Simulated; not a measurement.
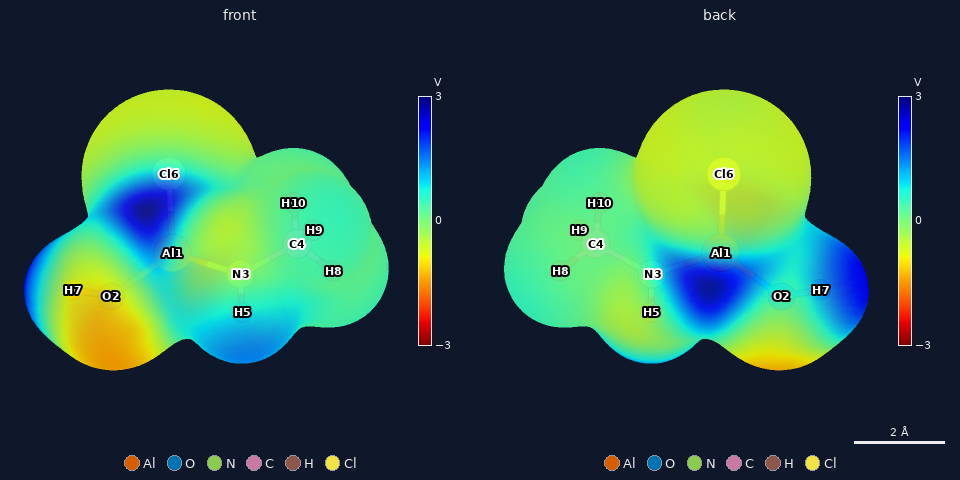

Figure. CH5AlClNO. The electrostatic potential painted on the density surface at 0.002 e/bohr³, seen from the front and from behind; the colour scale runs from red (negative) to blue (positive).

Theory: RKS PBE0-D4/def2-SVP.

The calculation's input:

```
crystal:
  periodic: [false, false, false]
  atoms:
    - { symbol: Al, position_ang: [-1.522087, -0.501908, 0.577309] }
    - { symbol: O, position_ang: [0.189133, -1.836635, -1.716762] }
    - { symbol: "N", position_ang: [-0.148579, 0.37697, 0.472651] }
    - { symbol: C, position_ang: [0.851931, 1.303303, 0.853771] }
    - { symbol: H, position_ang: [0.526284, -1.095967, -1.184552] }
    - { symbol: Cl, position_ang: [-3.301705, -1.563546, 0.668146] }
    - { symbol: H, position_ang: [-0.083642, -1.409837, -2.537401] }
    - { symbol: H, position_ang: [1.304042, 1.792521, -0.033246] }
    - { symbol: H, position_ang: [1.688241, 0.813209, 1.391222] }
    - { symbol: H, position_ang: [0.496381, 2.121889, 1.508862] }
basis:
  gaussian: { orbitals: def2-SVP }
hamiltonian:
  xc: pbe0
  dispersion: d4
relax:
  f_tol: 0.03
  max_steps: 50
output:
  orbitals: {}
```

Run with:

```sh
dft run input.yaml --threads 2 --pin off --max-ram 3072MiB --backend cpu --events-out ev --progress --plain --runs-dir out
```

The fields are those of the run's last geometry, not of the input's.

Question: Where is the surface potential most negative and most positive?

Answer: The most negative region (about −1.4 V, or −32 kcal/mol for a unit charge) lies over O2, the most positive (about +2.7 V, or +62 kcal/mol for a unit charge) over Al1. O2 is a likely acceptor of a hydrogen bond.

Timing: the PBE0-D4/def2-SVP relaxation behind this (10 atoms in its input) took 48 s on 2 threads of Intel Xeon Platinum 8488C (Sapphire Rapids), with a peak memory of 0.23 GiB. The host was shared, and the program was a development build.
